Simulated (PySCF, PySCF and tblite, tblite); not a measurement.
# C₅H₉NO: a path driven as a shift of bonds, and NMR exchange

Aim: the barrier and rate of a shift of bonds in C₅H₉NO (`CC(=O)/C=C(/C)N`), and what it does to NMR lines.

Programs: PySCF 2.14.0 with density-fitted response routines of our own, and tblite 0.8.0. All values are computed, except where a source is named. Atoms count from 0 throughout.

## 1. The molecule as given

16 atoms, charge 0, multiplicity 1; geometry from: force field or distance geometry start.

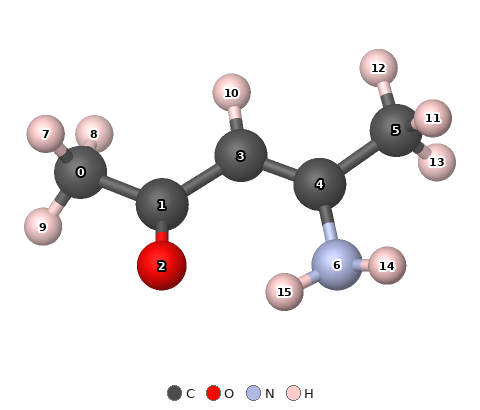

The starting geometry (carbon dark grey, oxygen red, nitrogen light blue, hydrogen pink), atoms numbered.

## 2. GFN2-xTB relaxation, start minimum

Job settings and geometry (Å):

```
{"job": {"xc": "GFN2-xTB", "basis": "xTB", "kind": "relax"}, "charge": 0, "multiplicity": 1}
C      2.667900    -0.531800    -0.349700
C      1.344400     0.180300    -0.589600
O      1.234600     1.021000    -1.458800
C      0.225000    -0.165400     0.330800
C     -1.061200     0.132600     0.096200
C     -2.135000    -0.239000     1.082700
N     -1.503700     0.777800    -1.056200
H      3.327400     0.122400     0.236700
H      2.514300    -1.474800     0.186000
H      3.113500    -0.761500    -1.310000
H      0.502200    -0.707300     1.239500
H     -2.644600     0.657300     1.448700
H     -1.728700    -0.762300     1.966200
H     -2.867600    -0.894900     0.614400
H     -2.261200     1.445300    -0.884600
H     -0.735000     1.209400    -1.563600
```

Started as:

```console
OMP_NUM_THREADS=1 python ens_run.py task.json out
```

The driver reads the study from task.json and runs its stages one after another.

The program printed:

```text
step      E/eV     max force
  0    -605.60539    1.669
  1    -605.66186    0.945
  2    -605.68948    0.568
  3    -605.71985    0.460
  4    -605.73371    0.497
  5    -605.74881    0.404
  6    -605.76433    0.320
  7    -605.77676    0.266
  8    -605.78381    0.252
  9    -605.79249    0.208
 10    -605.80034    0.250
 11    -605.80683    0.159
 12    -605.81030    0.187
 13    -605.81358    0.199
 14    -605.81705    0.213
 15    -605.82162    0.162
 16    -605.82428    0.149
 17    -605.82739    0.139
 18    -605.83005    0.161
 19    -605.83227    0.137
 20    -605.83366    0.074
 21    -605.83453    0.062
 22    -605.83521    0.069
 23    -605.83570    0.065
 24    -605.83600    0.042
 25    -605.83623    0.038
 26    -605.83645    0.039
 27    -605.83665    0.036
 28    -605.83684    0.037
 29    -605.83706    0.045
 30    -605.83734    0.054
 31    -605.83769    0.050
 32    -605.83807    0.062
 33    -605.83844    0.061
 34    -605.83879    0.047
 35    -605.83910    0.050
 36    -605.83935    0.039
 37    -605.83954    0.041
 38    -605.83972    0.037
 39    -605.83986    0.029
 40    -605.83995    0.022
 41    -605.84003    0.025
 42    -605.84012    0.032
 43    -605.84024    0.030
 44    -605.84040    0.036
 45    -605.84058    0.041
 46    -605.84079    0.047
 47    -605.84110    0.062
 48    -605.84154    0.060
 49    -605.84205    0.052
 50    -605.84251    0.049
 51    -605.84302    0.058
 52    -605.84369    0.078
 53    -605.84439    0.076
 54    -605.84482    0.082
 55    -605.84532    0.073
 56    -605.84563    0.058
 57    -605.84603    0.053
 58    -605.84637    0.055
 59    -605.84670    0.035
 60    -605.84686    0.039
 61    -605.84699    0.032
 62    -605.84714    0.079
 63    -605.84732    0.041
 64    -605.84750    0.023
 65    -605.84763    0.024
 66    -605.84774    0.028
 67    -605.84791    0.028
 68    -605.84808    0.028
 69    -605.84828    0.030
 70    -605.84845    0.027
 71    -605.84861    0.045
 72    -605.84879    0.042
 73    -605.84902    0.045
 74    -605.84930    0.043
 75    -605.84954    0.044
 76    -605.84984    0.035
 77    -605.85002    0.035
 78    -605.85015    0.035
 79    -605.85027    0.039
 80    -605.85042    0.046
 81    -605.85058    0.024
 82    -605.85069    0.024
 83    -605.85078    0.024
 84    -605.85094    0.035
 85    -605.85111    0.039
 86    -605.85127    0.028
 87    -605.85140    0.024
 88    -605.85154    0.033
 89    -605.85169    0.036
 90    -605.85185    0.039
 91    -605.85196    0.030
 92    -605.85204    0.028
 93    -605.85210    0.028
 94    -605.85226    0.024
 95    -605.85238    0.026
 96    -605.85247    0.024
 97    -605.85253    0.026
 98    -605.85259    0.025
 99    -605.85266    0.029
100    -605.85273    0.036
101    -605.85279    0.015
102    -605.85282    0.013
103    -605.85284    0.013
104    -605.85286    0.011
105    -605.85287    0.008
106    -605.85288    0.006
107    -605.85289    0.006
108    -605.85289    0.006
109    -605.85290    0.005
110    -605.85290    0.003
111    -605.85290    0.002
```

Gain 0.248 eV; displacement 0.29 Å root mean square.

## 3. Relaxed scan, to the middle

Job settings and geometry (Å):

```
{"job": {"xc": "GFN2-xTB", "basis": "xTB", "coordinate": [["d", [14, 6], 1], ["d", [14, 2], -1]], "kind": "drive"}, "charge": 0, "multiplicity": 1}
C      2.649856    -0.488009    -0.326616
C      1.278523     0.061501    -0.658426
O      1.096951     0.716216    -1.686656
C      0.249872    -0.236669     0.293506
C     -1.042608     0.184525     0.144325
C     -2.107103    -0.138460     1.147859
N     -1.413949     0.910413    -0.918797
H      2.984892    -0.091659     0.629760
H      2.603948    -1.572440    -0.249591
H      3.357661    -0.209388    -1.102657
H      0.517391    -0.818375     1.159793
H     -2.548272     0.779603     1.534334
H     -1.700018    -0.708177     1.977045
H     -2.898802    -0.720241     0.676834
H     -2.359094     1.223382    -1.040789
H     -0.676847     1.116722    -1.591335
```

The program printed:

```text
point  coordinate     E/eV
  0     -2.410     -605.82638
  1     -2.279     -605.73747
  2     -2.109     -605.63806
  3     -1.949     -605.51659
  4     -1.785     -605.40467
  5     -1.619     -605.30984
  6     -1.451     -605.23815
  7     -1.259     -605.76481
  8     -1.103     -605.81045
  9     -0.949     -605.84094
 10     -0.797     -605.85200
 11     -0.647     -605.83657
 12     -0.499     -605.79040
 13     -0.347     -605.71417
 14     -0.188     -605.61998
 15     -0.016     -605.54168
```

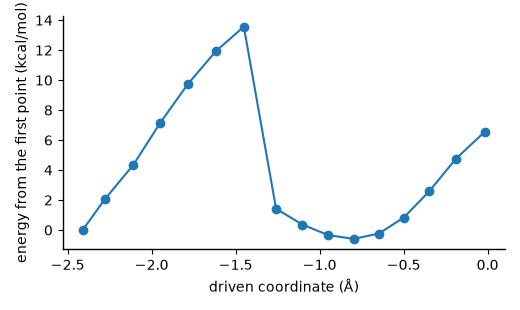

Energy along the scan.

## 4. Relaxed scan, from the middle, back

Job settings and geometry (Å):

```
{"job": {"xc": "GFN2-xTB", "basis": "xTB", "coordinate": [["d", [14, 6], 1], ["d", [14, 2], -1]], "kind": "drive"}, "charge": 0, "multiplicity": 1}
C      2.644137    -0.312966    -0.314287
C      1.222867     0.118595    -0.550488
O      0.967340     0.811450    -1.593169
C      0.236592    -0.247398     0.356750
C     -1.094952     0.136154     0.133085
C     -2.178843    -0.268222     1.088825
N     -1.354209     0.846278    -0.932542
H      2.993093     0.056608     0.647586
H      2.704100    -1.399482    -0.299905
H      3.282212     0.073589    -1.103851
H      0.493548    -0.828396     1.225073
H     -2.699505     0.614382     1.459354
H     -1.769758    -0.819656     1.930280
H     -2.909578    -0.895048     0.577709
H     -0.269264     0.996393    -1.508770
H     -2.303631     1.129979    -1.119187
```

The program printed:

```text
point  coordinate     E/eV
  0     -0.198     -605.62635
  1     -0.353     -605.71814
  2     -0.499     -605.79146
  3     -0.643     -605.83606
  4     -0.788     -605.85219
  5     -0.935     -605.84318
  6     -1.084     -605.81527
  7     -1.234     -605.77446
```

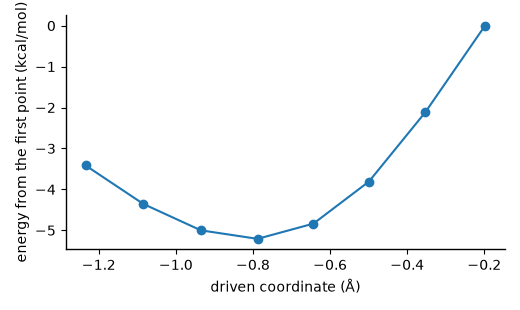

Energy along the scan.

## 5. Relaxed scan, from the middle, on

job is that of step 4.

The program printed:

```text
point  coordinate     E/eV
  0      0.144     -605.51933
  1      0.313     -605.54491
  2      0.468     -605.57995
  3      0.617     -605.59410
  4      0.766     -605.58031
  5      0.917     -605.54129
  6      1.071     -605.48400
  7      1.227     -605.41533
```

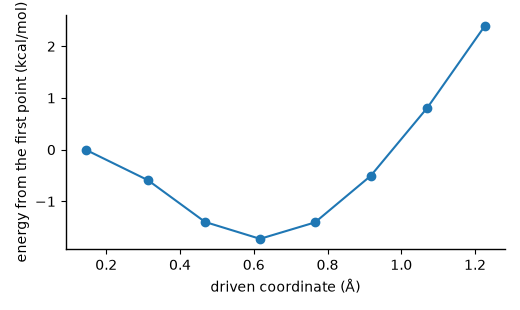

Energy along the scan.

## 6. Nudged elastic band, leg 1

Job settings and geometry (Å):

```
{"job": {"xc": "GFN2-xTB", "basis": "xTB", "kind": "neb"}, "charge": 0, "multiplicity": 1}
C      2.676874    -0.342723    -0.268160
C      1.288964     0.147740    -0.622584
O      1.101063     0.818239    -1.639396
C      0.252763    -0.225018     0.294199
C     -1.055810     0.130879     0.118231
C     -2.129283    -0.275688     1.080943
N     -1.436126     0.864238    -0.936518
H      2.965694     0.040857     0.708160
H      2.683194    -1.429889    -0.223473
H      3.390495    -0.006762    -1.015642
H      0.527478    -0.813224     1.153738
H     -2.654748     0.604197     1.450091
H     -1.711336    -0.815090     1.924795
H     -2.854632    -0.916234     0.580012
H     -0.693785     1.124394    -1.584063
H     -2.394419     1.122089    -1.082320
```

The program printed:

```text
image   E - E0 / eV
  0       0.0000
  1       0.0408
  2       0.2558
  3       0.2420
  4       0.2345
  5       0.2289
  6       0.2238
```

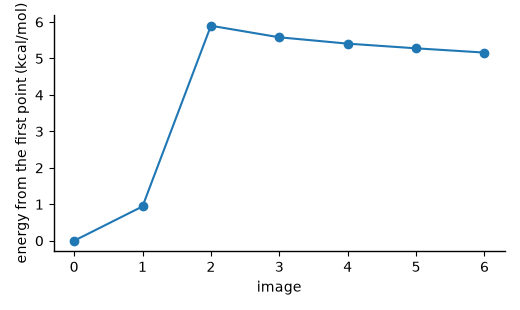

Energy along the band.

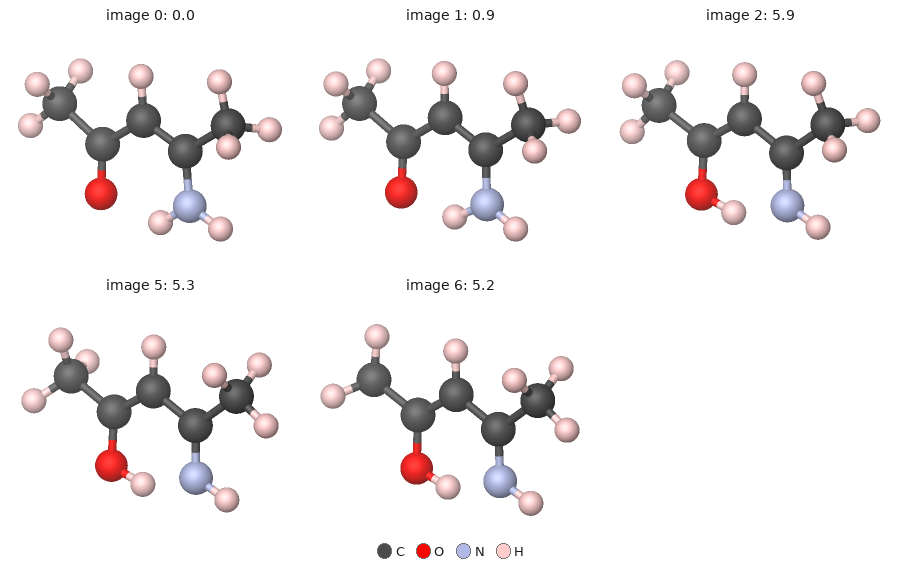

Images along the band, with energies in kcal/mol.

## 7. Saddle search, leg 1

Job settings and geometry (Å):

```
{"job": {"xc": "GFN2-xTB", "basis": "xTB", "kind": "saddle"}, "charge": 0, "multiplicity": 1}
C      2.637376    -0.319047    -0.309077
C      1.213856     0.092255    -0.535220
O      1.015342     0.855739    -1.597313
C      0.206648    -0.279488     0.295843
C     -1.149605     0.152562     0.099865
C     -2.177077    -0.275912     1.115138
N     -1.432352     0.878063    -0.920418
H      2.991787     0.060204     0.647369
H      2.724658    -1.403207    -0.296813
H      3.257059     0.083812    -1.105058
H      0.426830    -0.905476     1.144147
H     -2.833949     0.558744     1.358629
H     -1.711636    -0.641250     2.026213
H     -2.790442    -1.073243     0.694137
H      0.027031     1.059734    -1.619775
H     -2.405526     1.156509    -0.997667
```

The program printed:

```text
step      E/eV     max force
  0    -605.59707   0.0135
  1    -605.59603   0.1513
  2    -605.59710   0.0322
  3    -605.59724   0.0117
  4    -605.59733   0.0117
  5    -605.59712   0.0216
  6    -605.59670   0.0203
  7    -605.59618   0.0532
  8    -605.59653   0.0088
  9    -605.59636   0.0180
 10    -605.59627   0.0221
 11    -605.59619   0.0130
 12    -605.59617   0.0321
 13    -605.59618   0.0060
 14    -605.59621   0.0112
 15    -605.59628   0.0130
 16    -605.59638   0.0082
 17    -605.59658   0.0190
 18    -605.59686   0.0231
 19    -605.59725   0.0283
 20    -605.59732   0.0767
 21    -605.59740   0.0093
 22    -605.59763   0.0093
 23    -605.59795   0.0140
 24    -605.59827   0.0201
 25    -605.59861   0.0181
 26    -605.59908   0.0161
 27    -605.59965   0.0469
 28    -605.59935   0.0077
 29    -605.59971   0.0161
 30    -605.60007   0.0194
 31    -605.60043   0.0110
 32    -605.60088   0.0292
 33    -605.60063   0.0064
 34    -605.60089   0.0100
 35    -605.60115   0.0122
 36    -605.60141   0.0081
 37    -605.60174   0.0181
 38    -605.60206   0.0220
 39    -605.60236   0.0224
 40    -605.60264   0.0229
 41    -605.60300   0.0226
 42    -605.60326   0.0684
 43    -605.60320   0.0093
 44    -605.60341   0.0224
 45    -605.60360   0.0267
 46    -605.60378   0.0151
 47    -605.60390   0.0418
 48    -605.60387   0.0059
 49    -605.60396   0.0136
 50    -605.60403   0.0164
 51    -605.60408   0.0096
 52    -605.60411   0.0140
 53    -605.60412   0.0037
lowest wavenumbers (cm-1): -99.5 62.8 115.1 166.8 241.5 377.6
```

Point group Cs; 1 imaginary mode, 100i cm⁻¹, carried by H13, H11, H12. It was not shown to link both ends.

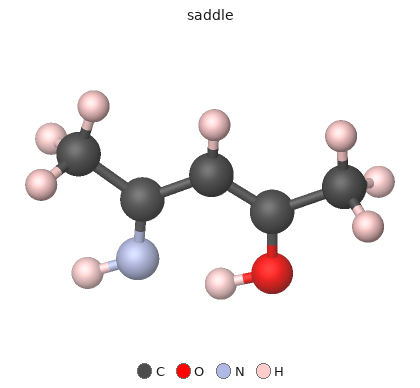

The saddle point.

## 8. Saddle search, leg 1

Job settings and geometry (Å):

```
{"job": {"xc": "GFN2-xTB", "basis": "xTB", "kind": "saddle"}, "charge": 0, "multiplicity": 1}
C      2.645616    -0.309931    -0.314232
C      1.222423     0.113039    -0.539463
O      0.965897     0.812979    -1.594280
C      0.236878    -0.246629     0.353716
C     -1.103917     0.141038     0.126381
C     -2.180781    -0.269992     1.090517
N     -1.361498     0.845949    -0.933875
H      2.995953     0.060461     0.646963
H      2.710848    -1.396297    -0.303877
H      3.277358     0.081016    -1.106688
H      0.486506    -0.827974     1.223578
H     -2.704482     0.610325     1.462093
H     -1.770724    -0.818189     1.933309
H     -2.907796    -0.901848     0.580573
H     -0.191872     0.989051    -1.522690
H     -2.320408     1.117003    -1.102024
```

The program printed:

```text
step      E/eV     max force
  0    -605.51933   0.0481
  1    -605.51989   0.0239
  2    -605.51876   0.2168
  3    -605.52014   0.0322
  4    -605.52042   0.0549
  5    -605.52088   0.0556
  6    -605.52152   0.0370
  7    -605.52214   0.0911
  8    -605.52191   0.0192
  9    -605.52236   0.0341
 10    -605.52286   0.0417
 11    -605.52350   0.0226
 12    -605.52426   0.0522
 13    -605.52385   0.0121
 14    -605.52432   0.0202
 15    -605.52479   0.0249
 16    -605.52532   0.0139
 17    -605.52600   0.0298
 18    -605.52671   0.0318
 19    -605.52734   0.0580
 20    -605.52812   0.0356
 21    -605.52902   0.0331
 22    -605.52956   0.1214
 23    -605.52955   0.0160
 24    -605.53015   0.0346
 25    -605.53072   0.0385
 26    -605.53131   0.0269
 27    -605.53172   0.0700
 28    -605.53162   0.0110
 29    -605.53193   0.0230
 30    -605.53220   0.0289
 31    -605.53247   0.0161
 32    -605.53266   0.0372
 33    -605.53261   0.0064
 34    -605.53274   0.0127
 35    -605.53284   0.0165
 36    -605.53293   0.0094
 37    -605.53296   0.0317
 38    -605.53297   0.0037
lowest wavenumbers (cm-1): -1287.3 39.8 70.9 125.7 175.7 270.7
```

Point group C1; 1 imaginary mode, 1287i cm⁻¹, carried by H14. Steps downhill from it reached both ends.

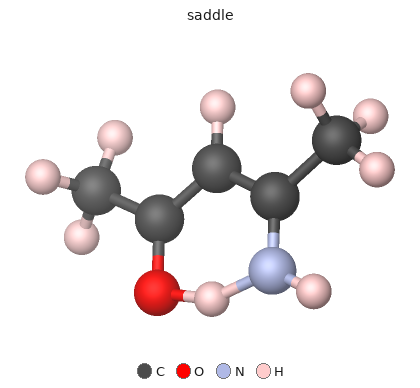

The saddle point.

## 9. DFT refinement, start: B3LYP-D3(BJ)/def2-SVP

Job settings and geometry (Å):

```
{"job": {"xc": "B3LYP", "basis": "def2-SVP", "kind": "refine"}, "charge": 0, "multiplicity": 1}
C      2.676874    -0.342723    -0.268160
C      1.288964     0.147740    -0.622584
O      1.101063     0.818239    -1.639396
C      0.252763    -0.225018     0.294199
C     -1.055810     0.130879     0.118231
C     -2.129283    -0.275688     1.080943
N     -1.436126     0.864238    -0.936518
H      2.965694     0.040857     0.708160
H      2.683194    -1.429889    -0.223473
H      3.390495    -0.006762    -1.015642
H      0.527478    -0.813224     1.153738
H     -2.654748     0.604197     1.450091
H     -1.711336    -0.815090     1.924795
H     -2.854632    -0.916234     0.580012
H     -0.693785     1.124394    -1.584063
H     -2.394419     1.122089    -1.082320
```

The program printed:

```text
step      E/eV     max force
  0     -8863.24398   0.5778
  1     -8863.28671   0.1312
  2     -8863.28826   0.1273
  3     -8863.28899   0.0538
  4     -8863.28920   0.0542
  5     -8863.28934   0.0223
  6     -8863.28953   0.0075
```

Wall time 90 s (1 thread of Arm Neoverse V1, shared host); peak memory 0.65 GiB.

Relaxing gained 0.046 eV and moved the atoms by 0.04 Å on average (rms).

DFT refinement, saddle of leg 1: B3LYP-D3(BJ)/def2-SVP:

Job settings and geometry (Å):

```
{"job": {"xc": "B3LYP", "basis": "def2-SVP", "kind": "refine"}, "charge": 0, "multiplicity": 1}
C      2.625210    -0.388084    -0.362094
C      1.221592     0.121759    -0.516481
O      1.020189     1.017673    -1.423364
C      0.202670    -0.338775     0.290093
C     -1.107198     0.174027     0.137247
C     -2.199853    -0.342306     1.027161
N     -1.306726     1.075444    -0.775382
H      3.190996     0.307153     0.257747
H      2.639026    -1.366958     0.107597
H      3.106638    -0.433232    -1.336056
H      0.393782    -1.086576     1.039654
H     -3.148166     0.145599     0.808652
H     -1.942434    -0.166468     2.070297
H     -2.313639    -1.416164     0.887812
H     -0.143010     1.250717    -1.319551
H     -2.239078     1.446191    -0.893330
```

The program printed:

```text
step      E/eV     max force
  0     -8862.91812   0.9026
  1     -8862.96474   0.2328
  2     -8862.96801   0.3027
  3     -8862.96837   0.2970
  4     -8862.96986   0.3498
  5     -8862.97239   0.0399
  6     -8862.97394   0.0330
  7     -8862.97346   0.1628
  8     -8862.97474   0.0343
  9     -8862.97514   0.0496
 10     -8862.97530   0.0262
 11     -8862.97492   0.1065
 12     -8862.97535   0.0341
 13     -8862.97537   0.0300
 14     -8862.97538   0.0388
 15     -8862.97541   0.0303
 16     -8862.97547   0.0405
 17     -8862.97549   0.0521
 18     -8862.97559   0.0499
 19     -8862.97558   0.0888
 20     -8862.97553   0.1201
 21     -8862.97561   0.1003
 22     -8862.97572   0.0498
 23     -8862.97575   0.0130
```

Run time: 4.9 min. Hardware: 1 thread of Arm Neoverse V1, shared host; peak memory 0.65 GiB.

Gain 0.058 eV; displacement 0.17 Å root mean square.

## 10. DFT refinement, end: B3LYP-D3(BJ)/def2-SVP

Job settings and geometry (Å):

```
{"job": {"xc": "B3LYP", "basis": "def2-SVP", "kind": "refine"}, "charge": 0, "multiplicity": 1}
C      2.608188    -0.401619    -0.349137
C      1.198493     0.058359    -0.547867
O      1.008490     0.792970    -1.635371
C      0.193760    -0.246264     0.309333
C     -1.158523     0.205286     0.107406
C     -2.163079    -0.212611     1.146883
N     -1.435752     0.919821    -0.919049
H      2.705474    -0.991724     0.556204
H      2.920178    -0.994967    -1.206901
H      3.266211     0.463834    -0.293508
H      0.397055    -0.846808     1.179887
H     -3.145830     0.205552     0.934715
H     -1.839280     0.122229     2.130988
H     -2.238430    -1.298915     1.169130
H      0.031682     1.033190    -1.648592
H     -2.406509     1.205254    -1.002067
```

The program printed:

```text
step      E/eV     max force
  0     -8862.96365   1.0714
  1     -8863.01881   0.1278
  2     -8863.01867   0.1134
  3     -8863.01863   0.1017
  4     -8863.01990   0.0404
  5     -8863.02010   0.0124
```

It took 76 s on 1 thread of Arm Neoverse V1, shared host; peak memory 0.64 GiB.

Relaxing gained 0.056 eV and moved the atoms by 0.05 Å on average (rms).

## 11. Shieldings, start: B3LYP/pcSseg-1

Job settings and geometry (Å):

```
{"job": {"kind": "nmr", "xc": "B3LYP", "basis": "pcSseg-1", "pop": false}, "charge": 0, "multiplicity": 1}
C      2.709443    -0.333036    -0.279023
C      1.301950     0.134178    -0.609974
O      1.104233     0.803214    -1.635174
C      0.250548    -0.238329     0.310797
C     -1.067157     0.127310     0.114432
C     -2.149053    -0.269106     1.080942
N     -1.447213     0.856173    -0.951677
H      3.021268     0.045501     0.708198
H      2.749010    -1.433856    -0.230891
H      3.405607     0.026061    -1.047935
H      0.501065    -0.829346     1.192064
H     -2.648166     0.625866     1.489777
H     -1.745301    -0.855037     1.915923
H     -2.920241    -0.871206     0.570837
H     -0.697588     1.119041    -1.601941
H     -2.412022     1.120575    -1.088344
```

The program printed:

```text
coarse grid: 13160 points
cycle   1  E = -325.6787491605  dE =  8.737e-01  |g| = 8.971e-01  |ddm| = 3.564e+00
cycle   2  E = -325.0458610904  dE =  6.329e-01  |g| = 1.916e+00  |ddm| = 3.158e+00
cycle   3  E = -325.8228019489  dE = -7.769e-01  |g| = 3.120e-01  |ddm| = 2.699e+00
cycle   4  E = -325.8442825944  dE = -2.148e-02  |g| = 8.613e-02  |ddm| = 3.343e-01
cycle   5  E = -325.8457964504  dE = -1.514e-03  |g| = 2.294e-02  |ddm| = 6.924e-02
cycle   6  E = -325.8458955284  dE = -9.908e-05  |g| = 1.066e-02  |ddm| = 2.557e-02
cycle   7  E = -325.8459212036  dE = -2.568e-05  |g| = 3.286e-03  |ddm| = 1.041e-02
cycle   8  E = -325.8459234846  dE = -2.281e-06  |g| = 8.865e-04  |ddm| = 3.170e-03
final grid: 126592 points
cycle   9  E = -325.9091254270  dE = -3.134e-05  |g| = 8.055e-03  |ddm| = 3.176e-02
cycle  10  E = -325.9090980526  dE =  2.737e-05  |g| = 1.408e-02  |ddm| = 1.638e-02
cycle  11  E = -325.9091385933  dE = -4.054e-05  |g| = 2.615e-03  |ddm| = 1.226e-02
cycle  12  E = -325.9091399594  dE = -1.366e-06  |g| = 2.636e-04  |ddm| = 2.438e-03
cycle  13  E = -325.9091399642  dE = -4.779e-09  |g| = 2.237e-04  |ddm| = 3.635e-04
cycle  14  E = -325.9091399755  dE = -1.133e-08  |g| = 3.091e-05  |ddm| = 2.293e-04
cycle  15  E = -325.9091399757  dE = -1.914e-10  |g| = 1.405e-05  |ddm| = 4.125e-05
converged SCF energy = -325.9091399757

GIAO shielding tensors (ppm)
atom      isotropic    diamagn.    paramagn.     s11        s22        s33       span
  0 C      147.501     250.088    -102.587    120.491    137.631    184.381     63.890
  1 C      -21.703     246.966    -268.669   -103.221    -57.003     95.116    198.338
  2 O     -207.646     405.619    -613.265   -643.502   -305.014    325.578    969.079
  3 C       81.382     259.412    -178.030    -12.923    120.959    136.109    149.033
  4 C       15.201     254.077    -238.875    -80.374     -9.151    135.129    215.503
  5 C      155.649     246.682     -91.033    133.172    148.817    184.957     51.785
  6 N      148.581     323.095    -174.514     45.774    191.140    208.828    163.054
  7 H       29.137      29.364      -0.228     26.014     28.831     32.564      6.550
  8 H       29.124      29.321      -0.197     26.029     28.769     32.574      6.545
  9 H       29.693      28.102       1.591     26.579     28.416     34.083      7.504
 10 H       26.531      36.005      -9.475     23.705     24.177     31.709      8.004
 11 H       29.483      28.144       1.339     26.087     27.690     34.673      8.586
 12 H       29.865      29.983      -0.118     25.744     29.239     34.613      8.869
 13 H       29.473      28.138       1.335     26.086     27.665     34.668      8.582
 14 H       20.678      33.595     -12.918     10.196     20.670     31.167     20.971
 15 H       27.375      31.803      -4.428     22.821     25.721     33.582     10.761
```

Run time: 17 s. Hardware: 1 thread of Arm Neoverse V1, shared host; peak memory 0.75 GiB.

In short: HOMO -5.97 eV, LUMO -0.85 eV; dipole 3.43 D.

[end of part 1 of 2]
